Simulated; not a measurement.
**C3H9AlO: molecular dynamics (part 2 of 3)**

Continued. System: C3H9AlO, SMILES CO[CH](C)[AlH2]. Method: RKS BLYP/def2-SVP. The geometry comes from this level: PBE0-D4/def2-TZVP.

Geometry of the input (Å):
```
C  -1.5857  -0.5661  1.1184
O  -0.5766  -1.0039  0.2643
C  0.4646  -0.0431  0.1247
C  1.5865  -0.7032  -0.6624
Al -0.1270  1.5983  -0.8452
H  -1.2111  -0.3905  2.1377
H  -2.3597  -1.3338  1.1515
H  -2.0470  0.3719  0.7594
H  0.8551  0.2062  1.1267
H  2.4453  -0.0319  -0.7520
H  1.9229  -1.6174  -0.1635
H  1.2640  -0.9841  -1.6697
H  0.8174  2.8805  -0.8525
H  -1.4616  1.5881  -1.7086
```

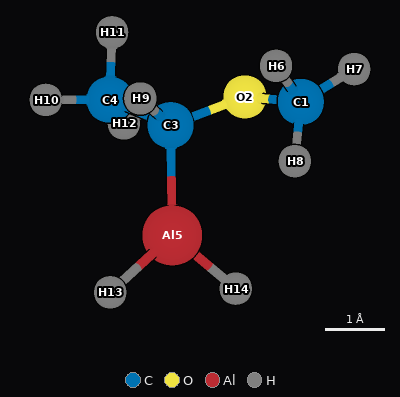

The geometry at step 11 of the log (ball-and-stick view, seen at a tilt; atoms are numbered from 1 in the order of the input).

**Trajectory as extended XYZ, continued**
```
14
Properties=species:S:1:pos:R:3:forces:R:3 step=3 time_fs=1.5 energy=-11891.63631 temperature=1349.9
C    -1.5828   -0.5610    1.1013    0.1528  -1.0613   2.4290
O    -0.5860   -0.9877    0.2556    0.4920  -0.5992  -0.6188
C     0.4566   -0.0341    0.1150    0.8407   0.1182   0.0944
C     1.5886   -0.7027   -0.6611    0.5163  -1.1569  -0.1121
Al   -0.1308    1.5809   -0.8372    0.3866   1.1948  -0.0869
H    -1.1357   -0.3574    2.1670   -0.6652  -0.4668  -0.8548
H    -2.3446   -1.4173    1.1660    0.3751   1.2843  -0.0337
H    -1.9489    0.4350    0.8288   -0.9264   0.4954  -0.4460
H     0.9233    0.2501    1.0949   -0.3453  -0.1163   0.2835
H     2.5102   -0.0810   -0.6714   -0.2011   0.1735  -0.3813
H     1.9335   -1.6435   -0.1208   -0.4303   0.4356  -0.3825
H     1.2536   -1.0242   -1.6914    0.4450   0.2488   0.4338
H     0.7508    2.9738   -0.8220   -0.1810  -0.4800   0.0221
H    -1.4327    1.5849   -1.6925   -0.4591  -0.0700  -0.3468
14
Properties=species:S:1:pos:R:3:forces:R:3 step=4 time_fs=2.0 energy=-11891.44829 temperature=1229.6
C    -1.5817   -0.5597    1.0963    0.1840  -1.0639   2.9233
O    -0.5890   -0.9825    0.2525    0.6520  -0.6211  -0.7087
C     0.4542   -0.0310    0.1117    1.1276   0.0859   0.2122
C     1.5895   -0.7029   -0.6607    0.7052  -1.4210  -0.1044
Al   -0.1320    1.5753   -0.8345    0.4799   1.5061  -0.1004
H    -1.1130   -0.3481    2.1739   -0.8464  -0.6130  -1.1076
H    -2.3385   -1.4406    1.1707    0.5148   1.6785  -0.0684
H    -1.9201    0.4587    0.8500   -1.0289   0.3038  -0.4826
H     0.9451    0.2645    1.0859   -0.5467  -0.2192   0.1817
H     2.5317   -0.0964   -0.6461   -0.4637   0.1066  -0.4889
H     1.9355   -1.6510   -0.1078   -0.5781   0.6407  -0.5352
H     1.2516   -1.0368   -1.6975    0.5918   0.3664   0.6664
H     0.7280    3.0032   -0.8118   -0.2323  -0.6561   0.0322
H    -1.4249    1.5836   -1.6885   -0.5591  -0.0937  -0.4195
14
Properties=species:S:1:pos:R:3:forces:R:3 step=5 time_fs=2.5 energy=-11891.24080 temperature=1096.7
C    -1.5807   -0.5585    1.0920    0.2141  -0.9191   3.2893
O    -0.5919   -0.9774    0.2493    0.7978  -0.6427  -0.7966
C     0.4520   -0.0279    0.1086    1.4055   0.0454   0.3236
C     1.5906   -0.7034   -0.6604    0.8834  -1.6106  -0.0677
Al   -0.1332    1.5699   -0.8319    0.5341   1.8014  -0.1230
H    -1.0924   -0.3402    2.1782   -0.9864  -0.7322  -1.2666
H    -2.3311   -1.4598    1.1753    0.5857   1.9753  -0.0992
H    -1.8938    0.4830    0.8701   -1.0910   0.0331  -0.4981
H     0.9655    0.2784    1.0774   -0.7373  -0.3173   0.0883
H     2.5521   -0.1115   -0.6218   -0.7135   0.0480  -0.5945
H     1.9362   -1.6570   -0.0961   -0.6936   0.7849  -0.6520
H     1.2511   -1.0485   -1.7021    0.7077   0.4639   0.8382
H     0.7046    3.0310   -0.8016   -0.2675  -0.8141   0.0397
H    -1.4185    1.5820   -1.6856   -0.6390  -0.1161  -0.4815
14
Properties=species:S:1:pos:R:3:forces:R:3 step=6 time_fs=3.0 energy=-11891.03516 temperature=964.9
C    -1.5795   -0.5576    1.0883    0.2554  -0.6621   3.5559
O    -0.5947   -0.9724    0.2460    0.9300  -0.6632  -0.8837
C     0.4501   -0.0248    0.1054    1.6646  -0.0065   0.4196
C     1.5918   -0.7042   -0.6600    1.0368  -1.7329  -0.0028
Al   -0.1343    1.5646   -0.8293    0.5463   2.0783  -0.1580
H    -1.0741   -0.3340    2.1795   -1.0898  -0.8263  -1.3493
H    -2.3224   -1.4744    1.1797    0.5947   2.1770  -0.1241
H    -1.8700    0.5075    0.8890   -1.1280  -0.2831  -0.5056
H     0.9841    0.2915    1.0691   -0.9090  -0.4062   0.0130
H     2.5707   -0.1265   -0.5991   -0.9332   0.0064  -0.6957
H     1.9352   -1.6611   -0.0860   -0.7773   0.8690  -0.7314
H     1.2523   -1.0592   -1.7046    0.7915   0.5393   0.9462
H     0.6805    3.0569   -0.7912   -0.2876  -0.9521   0.0450
H    -1.4135    1.5802   -1.6838   -0.6943  -0.1374  -0.5292
14
Properties=species:S:1:pos:R:3:forces:R:3 step=7 time_fs=3.5 energy=-11890.84962 temperature=845.9
C    -1.5784   -0.5568    1.0854    0.3178  -0.3325   3.7450
O    -0.5974   -0.9674    0.2425    1.0487  -0.6818  -0.9702
C     0.4486   -0.0217    0.1024    1.8971  -0.0719   0.4944
C     1.5932   -0.7054   -0.6597    1.1548  -1.7936   0.0873
Al   -0.1354    1.5595   -0.8266    0.5153   2.3353  -0.2080
H    -1.0584   -0.3298    2.1775   -1.1604  -0.8969  -1.3699
H    -2.3123   -1.4837    1.1837    0.5475   2.2868  -0.1420
H    -1.8490    0.5312    0.9067   -1.1520  -0.6081  -0.5144
H     1.0006    0.3037    1.0608   -1.0553  -0.4830  -0.0380
H     2.5871   -0.1414   -0.5779   -1.1102  -0.0136  -0.7893
H     1.9324   -1.6631   -0.0776   -0.8306   0.8951  -0.7730
H     1.2554   -1.0685   -1.7049    0.8433   0.5912   0.9895
H     0.6558    3.0806   -0.7807   -0.2943  -1.0695   0.0484
H    -1.4103    1.5780   -1.6832   -0.7219  -0.1576  -0.5598
14
Properties=species:S:1:pos:R:3:forces:R:3 step=8 time_fs=4.0 energy=-11890.69817 temperature=748.7
C    -1.5771   -0.5560    1.0832    0.4083   0.0372   3.8687
O    -0.5999   -0.9626    0.2389    1.1538  -0.6979  -1.0558
C     0.4474   -0.0187    0.0995    2.0969  -0.1513   0.5449
C     1.5949   -0.7069   -0.6593    1.2307  -1.7956   0.1987
Al   -0.1364    1.5546   -0.8240    0.4423   2.5717  -0.2749
H    -1.0455   -0.3278    2.1722   -1.2007  -0.9451  -1.3377
H    -2.3008   -1.4876    1.1875    0.4473   2.3067  -0.1520
H    -1.8307    0.5536    0.9232   -1.1704  -0.9107  -0.5288
H     1.0145    0.3146    1.0525   -1.1716  -0.5456  -0.0615
H     2.6009   -0.1564   -0.5587   -1.2358  -0.0101  -0.8721
H     1.9276   -1.6630   -0.0710   -0.8552   0.8646  -0.7765
H     1.2605   -1.0764   -1.7027    0.8637   0.6189   0.9682
H     0.6304    3.1016   -0.7701   -0.2892  -1.1660   0.0502
H    -1.4087    1.5755   -1.6840   -0.7202  -0.1768  -0.5715
14
Properties=species:S:1:pos:R:3:forces:R:3 step=9 time_fs=4.5 energy=-11890.58951 temperature=678.8
C    -1.5758   -0.5553    1.0817    0.5305   0.4266   3.9297
O    -0.6022   -0.9579    0.2352    1.2444  -0.7114  -1.1392
C     0.4467   -0.0156    0.0966    2.2598  -0.2446   0.5694
C     1.5968   -0.7087   -0.6589    1.2607  -1.7395   0.3274
Al   -0.1374    1.5499   -0.8215    0.3303   2.7868  -0.3596
H    -1.0354   -0.3280    2.1638   -1.2110  -0.9712  -1.2564
H    -2.2883   -1.4860    1.1908    0.2943   2.2355  -0.1534
H    -1.8152    0.5737    0.9384   -1.1865  -1.1700  -0.5494
H     1.0257    0.3243    1.0440   -1.2551  -0.5927  -0.0560
H     2.6117   -0.1715   -0.5416   -1.3049   0.0170  -0.9409
H     1.9207   -1.6608   -0.0663   -0.8525   0.7784  -0.7412
H     1.2677   -1.0829   -1.6983    0.8536   0.6220   0.8824
H     0.6043    3.1199   -0.7594   -0.2739  -1.2420   0.0507
H    -1.4089    1.5726   -1.6862   -0.6897  -0.1951  -0.5636
14
Properties=species:S:1:pos:R:3:forces:R:3 step=10 time_fs=5.0 energy=-11890.52615 temperature=637.9
C    -1.5744   -0.5545    1.0811    0.6855   0.8275   3.9225
O    -0.6044   -0.9533    0.2313    1.3194  -0.7226  -1.2185
C     0.4464   -0.0126    0.0939    2.3828  -0.3505   0.5673
C     1.5989   -0.7110   -0.6584    1.2426  -1.6242   0.4696
Al   -0.1384    1.5455   -0.8189    0.1842   2.9800  -0.4613
H    -1.0283   -0.3306    2.1523   -1.1887  -0.9746  -1.1251
H    -2.2750   -1.4790    1.1938    0.0862   2.0699  -0.1456
H    -1.8026    0.5910    0.9522   -1.2010  -1.3751  -0.5741
H     1.0338    0.3326    1.0353   -1.3037  -0.6236  -0.0216
H     2.6194   -0.1865   -0.5267   -1.3144   0.0666  -0.9930
H     1.9118   -1.6567   -0.0634   -0.8240   0.6367  -0.6664
H     1.2769   -1.0878   -1.6918    0.8138   0.6001   0.7326
H     0.5775    3.1352   -0.7485   -0.2502  -1.2978   0.0504
H    -1.4107    1.5691   -1.6897   -0.6324  -0.2125  -0.5367
14
Properties=species:S:1:pos:R:3:forces:R:3 step=11 time_fs=5.5 energy=-11890.50415 temperature=623.4
C    -1.5728   -0.5535    1.0813    0.8716   1.2396   3.8361
O    -0.6063   -0.9487    0.2272    1.3770  -0.7321  -1.2912
C     0.4465   -0.0097    0.0913    2.4640  -0.4675   0.5378
C     1.6013   -0.7135   -0.6579    1.1754  -1.4491   0.6208
Al   -0.1393    1.5413   -0.8164    0.0104   3.1502  -0.5783
H    -1.0240   -0.3355    2.1381   -1.1289  -0.9539  -0.9378
H    -2.2616   -1.4670    1.1965   -0.1800   1.8053  -0.1286
H    -1.7928    0.6051    0.9647   -1.2128  -1.5224  -0.5999
H     1.0388    0.3394    1.0266   -1.3165  -0.6380   0.0414
H     2.6240   -0.2013   -0.5141   -1.2629   0.1371  -1.0256
H     1.9009   -1.6512   -0.0620   -0.7712   0.4401  -0.5518
H     1.2880   -1.0913   -1.6835    0.7458   0.5533   0.5201
H     0.5501    3.1474   -0.7376   -0.2194  -1.3340   0.0495
H    -1.4141    1.5652   -1.6945   -0.5523  -0.2288  -0.4926
14
Properties=species:S:1:pos:R:3:forces:R:3 step=12 time_fs=6.0 energy=-11890.51376 temperature=629.1
C    -1.5711   -0.5522    1.0822    1.0826   1.6638   3.6557
O    -0.6080   -0.9444    0.2229    1.4151  -0.7405  -1.3540
C     0.4472   -0.0069    0.0888    2.5024  -0.5937   0.4802
C     1.6039   -0.7164   -0.6572    1.0586  -1.2165   0.7759
Al   -0.1402    1.5374   -0.8140   -0.1839   3.2964  -0.7078
H    -1.0224   -0.3427    2.1217   -1.0242  -0.9075  -0.6852
H    -2.2486   -1.4507    1.1988   -0.5057   1.4404  -0.1026
H    -1.7859    0.6155    0.9758   -1.2203  -1.6130  -0.6236
H     1.0407    0.3446    1.0180   -1.2932  -0.6357   0.1321
H     2.6255   -0.2158   -0.5041   -1.1498   0.2266  -1.0364
H     1.8882   -1.6445   -0.0620   -0.6968   0.1912  -0.3986
H     1.3010   -1.0935   -1.6739    0.6523   0.4831   0.2496
H     0.5222    3.1564   -0.7265   -0.1828  -1.3508   0.0485
H    -1.4187    1.5607   -1.7005   -0.4542  -0.2438  -0.4339
14
Properties=species:S:1:pos:R:3:forces:R:3 step=13 time_fs=6.5 energy=-11890.54152 temperature=646.5
C    -1.5692   -0.5506    1.0838    1.3049   2.0944   3.3657
O    -0.6095   -0.9401    0.2183    1.4316  -0.7487  -1.4033
C     0.4484   -0.0041    0.0864    2.4982  -0.7268   0.3942
C     1.6068   -0.7194   -0.6563    0.8922  -0.9351   0.9278
Al   -0.1412    1.5338   -0.8116   -0.3911   3.4168  -0.8462
H    -1.0232   -0.3520    2.1037   -0.8658  -0.8339  -0.3556
H    -2.2368   -1.4310    1.2009   -0.8863   0.9828  -0.0698
H    -1.7820    0.6220    0.9854   -1.2215  -1.6499  -0.6422
H     1.0395    0.3484    1.0097   -1.2345  -0.6170   0.2493
H     2.6243   -0.2297   -0.4965   -0.9758   0.3330  -1.0232
H     1.8738   -1.6374   -0.0630   -0.6044  -0.1030  -0.2112
H     1.3155   -1.0945   -1.6638    0.5375   0.3928  -0.0691
H     0.4939    3.1622   -0.7153   -0.1414  -1.3482   0.0477
H    -1.4245    1.5557   -1.7075   -0.3435  -0.2572  -0.3640
14
Properties=species:S:1:pos:R:3:forces:R:3 step=14 time_fs=7.0 energy=-11890.57368 temperature=667.0
C    -1.5670   -0.5486    1.0862    1.5138   2.5095   2.9548
O    -0.6109   -0.9359    0.2136    1.4240  -0.7567  -1.4355
C     0.4501   -0.0016    0.0841    2.4528  -0.8641   0.2801
C     1.6098   -0.7227   -0.6553    0.6781  -0.6228   1.0673
Al   -0.1422    1.5306   -0.8093   -0.6040   3.5099  -0.9896
H    -1.0262   -0.3634    2.0848   -0.6459  -0.7334   0.0611
H    -2.2271   -1.4089    1.2028   -1.3053   0.4570  -0.0343
H    -1.7810    0.6246    0.9934   -1.2143  -1.6356  -0.6534
H     1.0353    0.3506    1.0020   -1.1422  -0.5826   0.3906
H     2.6207   -0.2429   -0.4914   -0.7437   0.4533  -0.9847
H     1.8579   -1.6306   -0.0644   -0.4997  -0.4283   0.0005
H     1.3313   -1.0946   -1.6538    0.4080   0.2887  -0.4180
H     0.4652    3.1647   -0.7040   -0.0959  -1.3261   0.0475
H    -1.4311    1.5500   -1.7154   -0.2258  -0.2689  -0.2863
14
Properties=species:S:1:pos:R:3:forces:R:3 step=15 time_fs=7.5 energy=-11890.60083 temperature=684.6
C    -1.5644   -0.5461    1.0891    1.6718   2.8655   2.4229
O    -0.6119   -0.9318    0.2087    1.3905  -0.7641  -1.4468
C     0.4522    0.0008    0.0819    2.3695  -1.0021   0.1400
C     1.6130   -0.7261   -0.6540    0.4211  -0.3092   1.1836
Al   -0.1432    1.5276   -0.8070   -0.8159   3.5734  -1.1339
H    -1.0306   -0.3765    2.0660   -0.3613  -0.6095   0.5673
H    -2.2205   -1.3858    1.2047   -1.7285  -0.0891  -0.0033
H    -1.7828    0.6233    0.9999   -1.1969  -1.5713  -0.6557
H     1.0284    0.3515    0.9953   -1.0198  -0.5338   0.5520
H     2.6154   -0.2550   -0.4886   -0.4602   0.5832  -0.9204
H     1.8409   -1.6248   -0.0658   -0.3899  -0.7611   0.2200
H     1.3480   -1.0940   -1.6449    0.2730   0.1804  -0.7696
H     0.4363    3.1641   -0.6925   -0.0471  -1.2837   0.0484
H    -1.4382    1.5437   -1.7240   -0.1062  -0.2786  -0.2045
14
Properties=species:S:1:pos:R:3:forces:R:3 step=16 time_fs=8.0 energy=-11890.62205 temperature=698.8
C    -1.5616   -0.5430    1.0925    1.7321   3.0977   1.7910
O    -0.6128   -0.9279    0.2035    1.3295  -0.7699  -1.4341
C     0.4549    0.0030    0.0796    2.2543  -1.1363  -0.0209
C     1.6162   -0.7296   -0.6526    0.1306  -0.0344   1.2651
Al   -0.1443    1.5249   -0.8049   -1.0212   3.6053  -1.2752
H    -1.0360   -0.3910    2.0486   -0.0203  -0.4706   1.1487
H    -2.2181   -1.3628    1.2065   -2.1017  -0.5845   0.0137
H    -1.7876    0.6183    1.0048   -1.1678  -1.4559  -0.6483
H     1.0190    0.3511    0.9899   -0.8733  -0.4735   0.7266
H     2.6089   -0.2657   -0.4880   -0.1373   0.7164  -0.8319
H     1.8229   -1.6207   -0.0668   -0.2832  -1.0686   0.4238
H     1.3655   -1.0930   -1.6377    0.1430   0.0806  -1.0877
H     0.4072    3.1604   -0.6810    0.0044  -1.2202   0.0508
H    -1.4456    1.5367   -1.7331    0.0109  -0.2861  -0.1217
14
Properties=species:S:1:pos:R:3:forces:R:3 step=17 time_fs=8.5 energy=-11890.64629 temperature=715.3
C    -1.5584   -0.5393    1.0963    1.6524   3.1347   1.1094
O    -0.6135   -0.9241    0.1982    1.2405  -0.7721  -1.3953
C     0.4580    0.0050    0.0774    2.1161  -1.2609  -0.1929
C     1.6195   -0.7330   -0.6508   -0.1769   0.1574   1.3023
Al   -0.1456    1.5226   -0.8029   -1.2157   3.6033  -1.4100
H    -1.0413   -0.4067    2.0340    0.3515  -0.3306   1.7629
H    -2.2207   -1.3412    1.2084   -2.3571  -0.9484   0.0071
H    -1.7951    0.6097    1.0082   -1.1263  -1.2865  -0.6311
H     1.0076    0.3495    0.9862   -0.7117  -0.4059   0.9034
H     2.6021   -0.2747   -0.4894    0.2049   0.8435  -0.7228
H     1.8042   -1.6193   -0.0667   -0.1862  -1.3118   0.5842
H     1.3832   -1.0918   -1.6332    0.0282   0.0030  -1.3316
H     0.3782    3.1538   -0.6693    0.0583  -1.1344   0.0553
H    -1.4529    1.5290   -1.7424    0.1220  -0.2914  -0.0407
14
Properties=species:S:1:pos:R:3:forces:R:3 step=18 time_fs=9.0 energy=-11890.68918 temperature=743.8
C    -1.5548   -0.5350    1.1003    1.4168   2.9226   0.4611
O    -0.6140   -0.9203    0.1926    1.1239  -0.7683  -1.3297
C     0.4615    0.0067    0.0751    1.9666  -1.3692  -0.3617
C     1.6228   -0.7365   -0.6488   -0.4774   0.2291   1.2899
Al   -0.1469    1.5206   -0.8010   -1.3963   3.5653  -1.5351
H    -1.0459   -0.4232    2.0235    0.7067  -0.2061   2.3331
H    -2.2290   -1.3219    1.2102   -2.4315  -1.1162  -0.0289
H    -1.8054    0.5981    1.0101   -1.0730  -1.0589  -0.6050
H     0.9944    0.3470    0.9846   -0.5463  -0.3369   1.0669
H     2.5959   -0.2816   -0.4925    0.5382   0.9523  -0.5994
H     1.7851   -1.6210   -0.0652   -0.1022  -1.4537   0.6746
H     1.4011   -1.0906   -1.6319   -0.0638  -0.0405  -1.4643
H     0.3493    3.1445   -0.6575    0.1140  -1.0250   0.0624
H    -1.4600    1.5206   -1.7519    0.2243  -0.2944   0.0360
```

The run behind this (14 atoms in its input) needed 20 s of wall time on 4 threads of Intel Xeon Platinum 8581C. Command: `dft run in.yaml --threads 4 --pin off --events-out ev --progress --plain --max-ram 10444MiB`. The host was shared with other jobs. The program was a development build.
